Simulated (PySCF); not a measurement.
## C₃H₇Al: NMR shielding calculation

System: C₃H₇Al, SMILES C=[C](C)[AlH2].
Method: GIAO PBE0/pcSseg-1 NMR shielding, non-relativistic, gas phase (PySCF 2.14.0).

The geometry comes from this level: GFN2-xTB, MD frame at 425 fs, 300 K. It belongs to a series of runs on one base structure; here: MD frame at 425 fs, 300 K. Figures and captions count atoms from 1; the log counts them from 0 in places.

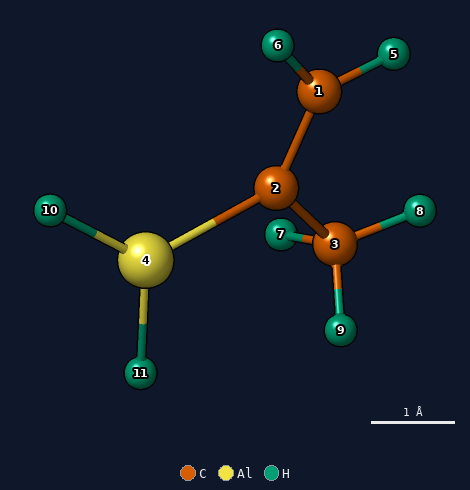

Figure 1. The structure (ball-and-stick view, seen at a tilt; atoms are numbered from 1 in the order of the input). Sticks mark near contacts. Bond lengths as drawn: Al–C 1.94 Å, Al–H 1.55 to 1.56 Å, C–C 1.35 to 1.53 Å and C–H 1.08 to 1.12 Å.

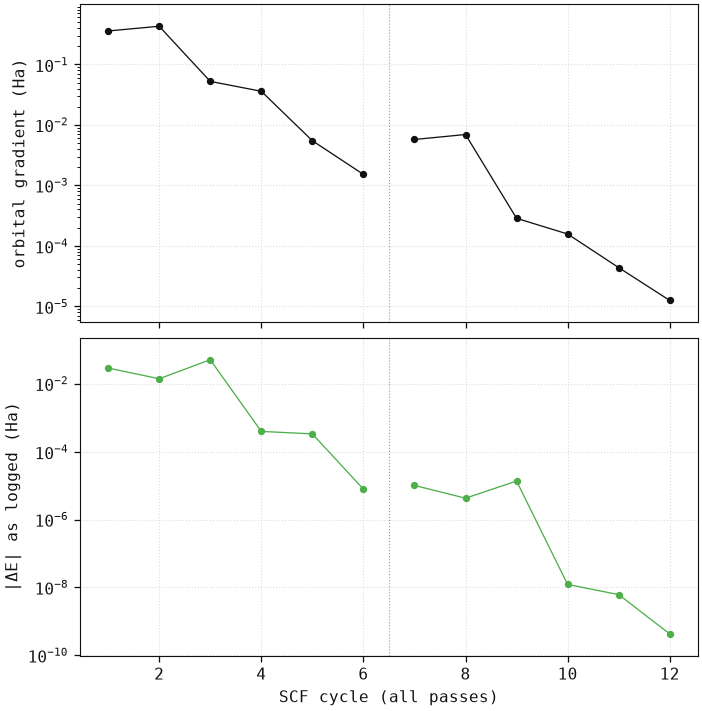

Figure 2. Convergence of the self-consistent field: orbital gradient and size of the energy change against the SCF cycle. The dotted line marks the change from a coarse to the final integration grid. The first 6 cycles use a coarse grid, the final grid takes over at cycle 7, and the field converges after 12 cycles in all.

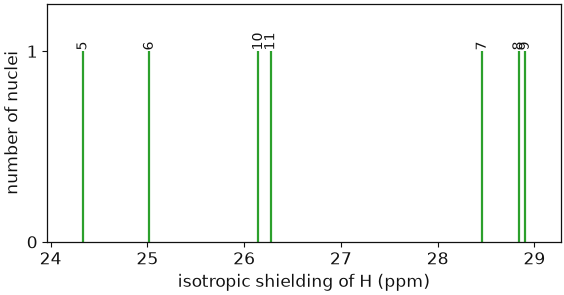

Figure 3. Isotropic shieldings of the hydrogen nuclei in this fixed geometry, labelled by atom number; shielding grows to the right, so chemical shift grows to the left. The least shielded is H5 (24.3 ppm), the most shielded H9 (28.9 ppm).

The input and output of the run follow.

### The input
```
{"job": {"kind": "nmr", "xc": "PBE0", "basis": "pcSseg-1", "pop": false}, "charge": 0, "multiplicity": 1}
C     -0.723000    -0.525500     1.531200
C     -0.138500    -0.741400     0.331400
C     -1.064400    -1.222500    -0.794200
Al     1.744500    -0.576700    -0.098000
H     -1.817800    -0.671300     1.707400
H     -0.088400    -0.217600     2.395100
H     -0.836600    -2.306700    -0.971700
H     -2.146200    -1.040500    -0.562000
H     -0.791700    -0.655100    -1.675800
H      2.971000    -0.539600     0.870400
H      1.850300    -0.784300    -1.629800
```

The first line tells a small driver script what to run in PySCF; the rest is the geometry in Å.

Command:
```bash
OMP_NUM_THREADS=1 python <driver script> task.json out
```

### The program's output
```
coarse grid: 9224 points
cycle   1  E = -360.5550144845  dE =  2.913e-02  |g| = 3.580e-01  |ddm| = 2.821e+00
cycle   2  E = -360.5409679987  dE =  1.405e-02  |g| = 4.287e-01  |ddm| = 7.165e-01
cycle   3  E = -360.5920911150  dE = -5.112e-02  |g| = 5.252e-02  |ddm| = 4.322e-01
cycle   4  E = -360.5924867602  dE = -3.956e-04  |g| = 3.604e-02  |ddm| = 6.556e-02
cycle   5  E = -360.5928209046  dE = -3.341e-04  |g| = 5.482e-03  |ddm| = 3.129e-02
cycle   6  E = -360.5928287882  dE = -7.884e-06  |g| = 1.521e-03  |ddm| = 6.672e-03
final grid: 83120 points
cycle   7  E = -360.6163916338  dE = -1.014e-05  |g| = 5.742e-03  |ddm| = 1.570e-02
cycle   8  E = -360.6163873699  dE =  4.264e-06  |g| = 6.939e-03  |ddm| = 1.143e-02
cycle   9  E = -360.6164010222  dE = -1.365e-05  |g| = 2.852e-04  |ddm| = 6.371e-03
cycle  10  E = -360.6164010344  dE = -1.226e-08  |g| = 1.570e-04  |ddm| = 3.808e-04
cycle  11  E = -360.6164010406  dE = -6.169e-09  |g| = 4.366e-05  |ddm| = 1.564e-04
cycle  12  E = -360.6164010410  dE = -4.285e-10  |g| = 1.250e-05  |ddm| = 3.574e-05
converged SCF energy = -360.6164010410

GIAO shielding tensors (ppm)
atom      isotropic    diamagn.    paramagn.     s11        s22        s33       span
  0 C       35.985     253.331    -217.346    -84.107     59.310    132.753    216.860
  1 C       16.332     257.209    -240.877   -106.849    -18.345    174.190    281.040
  2 C      147.550     247.808    -100.259    127.531    140.690    174.428     46.897
  3 Al     291.415     796.713    -505.298    234.097    271.594    368.554    134.457
  4 H       24.333      29.735      -5.402     21.164     24.401     27.433      6.269
  5 H       25.019      29.955      -4.936     21.771     23.769     29.517      7.745
  6 H       28.459      28.000       0.459     25.461     26.729     33.186      7.725
  7 H       28.837      29.514      -0.677     26.247     27.903     32.361      6.115
  8 H       28.905      30.710      -1.804     25.301     28.359     33.056      7.755
  9 H       26.147      29.022      -2.875     24.320     24.372     29.749      5.429
 10 H       26.273      29.850      -3.577     24.055     25.433     29.330      5.275
```

### Key numbers

```csv
quantity,value
outcome,converged
total energy,−360.616401 hartree
HOMO,−7.45 eV
LUMO,−1.74 eV
dipole moment,0.56 D
"isotropic shielding, C",16.3 to 147.5 ppm
"isotropic shielding, Al",291.4 ppm
"isotropic shielding, H",24.3 to 28.9 ppm
hardware,"1 CPU thread, shared host"
wall time,15 s
peak memory,0.53 GiB
```

Hardware: one thread of Intel Xeon at 2.5 GHz. The machine was shared with other jobs.
